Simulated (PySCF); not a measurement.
## Electronic structure of C3H2F6O···H4OSi (SMILES OC(C(F)(F)F)C(F)(F)F.O[SiH3]) in real space

Input file:

```
{"job": {"kind": "inter", "xc": "PBE0", "basis": "def2-SVP", "disp": "d3bj", "pairs": false}, "charge": 0, "multiplicity": 1, "parts": [{"atoms": "0-11", "charge": 0, "multiplicity": 1}, {"atoms": "12-17", "charge": 0, "multiplicity": 1}]}
O     -0.109892    -1.330150    -1.343563
C     -0.212787    -0.175372    -0.604964
C      1.134856     0.214391     0.046836
F      2.052758     0.468162    -0.884478
F      1.623975    -0.766942     0.817070
F      1.036245     1.304075     0.812016
C     -1.312393    -0.260314     0.479181
F     -0.933369    -0.975837     1.544689
F     -2.408607    -0.839027    -0.008661
F     -1.665423     0.949485     0.923120
H      0.050692    -2.120412    -0.767920
H     -0.490440     0.639154    -1.289418
O      0.289675    -3.331704     0.398154
Si    -0.698752    -4.633813     0.571898
H      0.930691    -3.105563     1.069179
H     -1.498044    -4.468180     1.782186
H     -1.465180    -4.544201    -0.660693
H      0.125232    -5.837651     0.662908
```

Command:

```sh
OMP_NUM_THREADS=1 python cluster_run.py task.json out
```

Geometry: GFN2-xTB.

The calculation used PySCF, PBE0-D3(BJ)/def2-SVP, SCF density, gas phase.

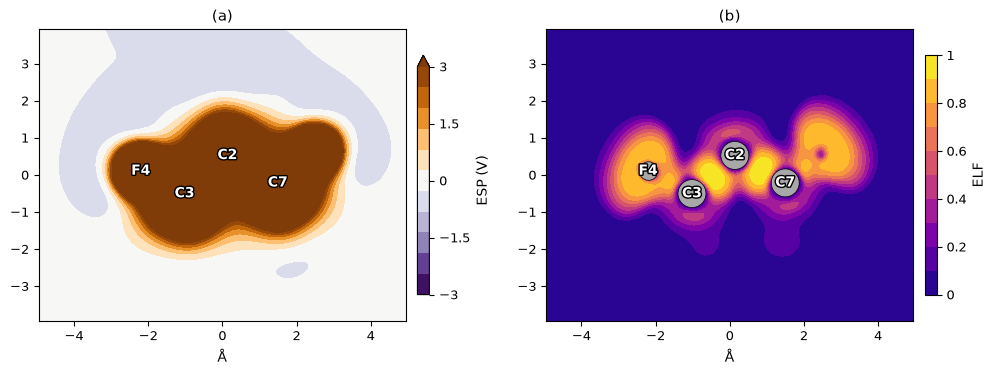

Figure 1. (a) molecular electrostatic potential; (b) ELF on the plane of atoms C3, C2 and C7. Grey discs cover the atomic cores in the ELF map.

> Describe what can be read from this map.

Atoms in the plane: C and F.
C–F (1.33 Å): the ELF peaks at about 0.85 between the atoms: a shared but strongly polarised pair.
C–C (1.55 Å): the ELF peaks at about 1 between the atoms; localised, covalent bonding.
The ELF also peaks beside F4 and F9, away from the bonds: lone-pair regions.
Outside the dense part of the complex the potential is most negative (−0.7 V) near O1, which lies off the plane.

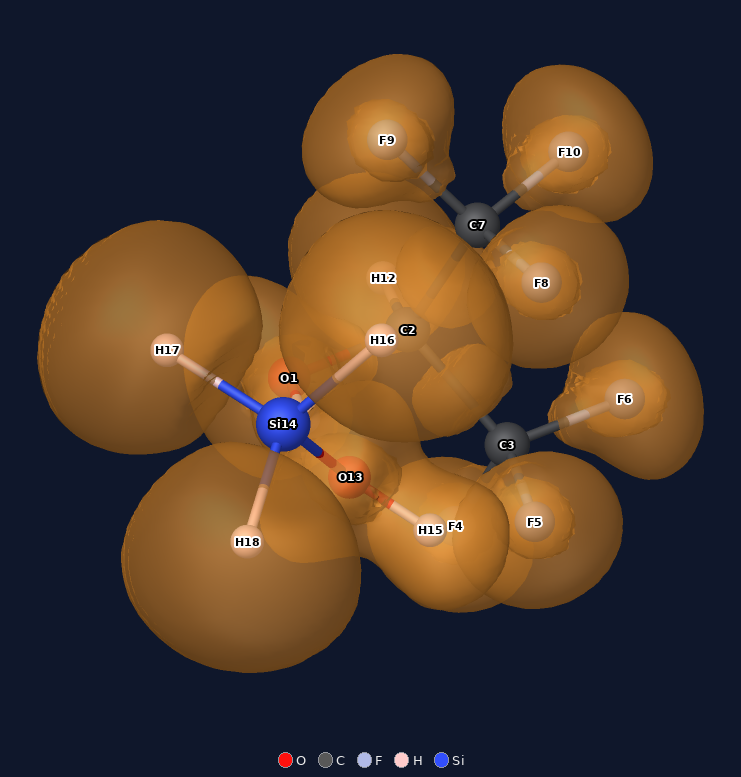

Figure 2. Isosurface of the electron localisation function at 0.75 (orange), seen at an oblique angle. Core shells and regions of very low density are left out.

> What do the ELF domains correspond to?

The surface consists of two regions between bonded C–C atoms (shared pairs), four regions around hydrogen nuclei, six regions on F in which the atom's valence shell and bonds are merged and two joined regions spread over several atoms (H, O), in which their bonds and any lone pairs are merged.


O13···H11 (1.70 Å): the ELF dips to about 0.15 between them; by its geometry a hydrogen bond between the two molecules, with no shared pair.

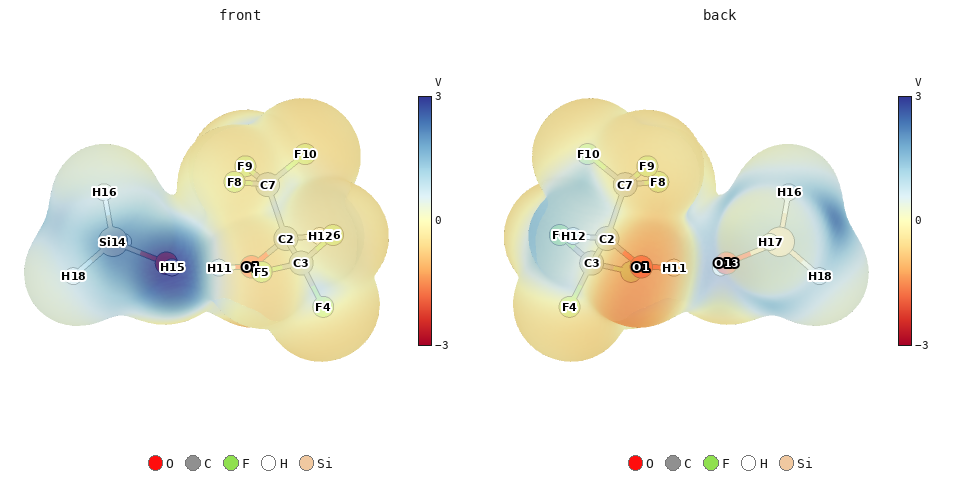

Figure 3. The electrostatic potential painted on the density surface at 0.002 e/bohr³, seen from the front and from behind; the colour scale runs from red (negative) to blue (positive).

> Describe the electrostatic potential map.

The most negative region (about −1.4 V) lies over O1, the most positive (about +2.9 V) over H15. O1 is a likely acceptor of a hydrogen bond.

The PySCF run behind this (18 atoms in its input) took 69 s of wall time on one thread of Intel Xeon Platinum 8488C, with a peak memory of 0.73 GiB. The host was shared, so the time is rough.
